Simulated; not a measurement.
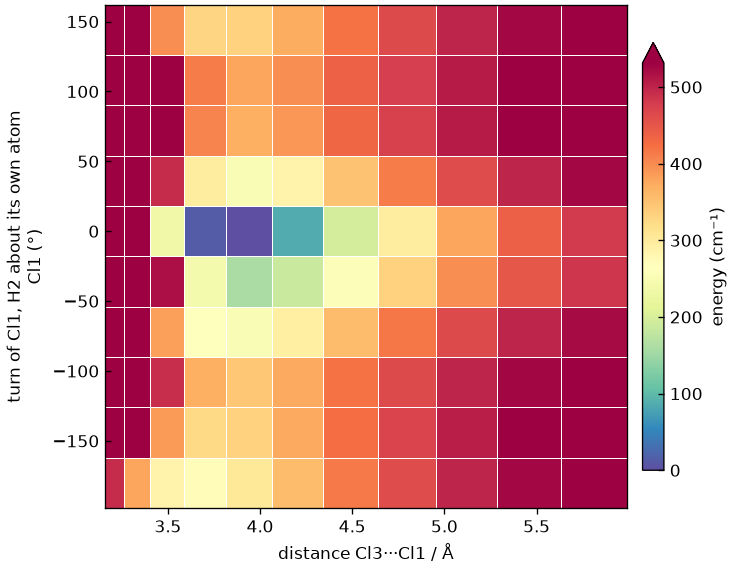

Energy landscape of the pair ClH···Cl₂. 
- The turn is about an axis along (0.98, −0.21, 0.02) in the frame of the relaxed pair, normal to the line between the partners.
- Coordinates scanned: (1) distance Cl3···Cl1; (2) turn of Cl1, H2 about its own atom Cl1.
- The grid has 11 × 10 points.
- Points are written as (first, second).
- Energies: cm⁻¹, counted from the lowest grid point.
- The calculation used RKS PBE0-D4/def2-TZVPD.

The picture shows one coloured cell a grid point, one colour for all values above the top of the scale. 

Describe this landscape.

The lowest grid point is at (3.933 Å, 0°). Some other grid points that lie below all their computed neighbours, which need not make them true minima: (3.694 Å, −180°) (270 cm⁻¹ higher). The highest grid point, (3.212 Å, −36°), lies 1560 cm⁻¹ above the lowest.

Each point was launched as `dft run input.yaml --threads 1 --pin off --max-ram 2560MiB --backend cpu --events-out ev --progress --plain --runs-dir out`. Time for the 110 points that were run: 7.9 min on 1 thread of Arm Neoverse V2, with other jobs on the host.
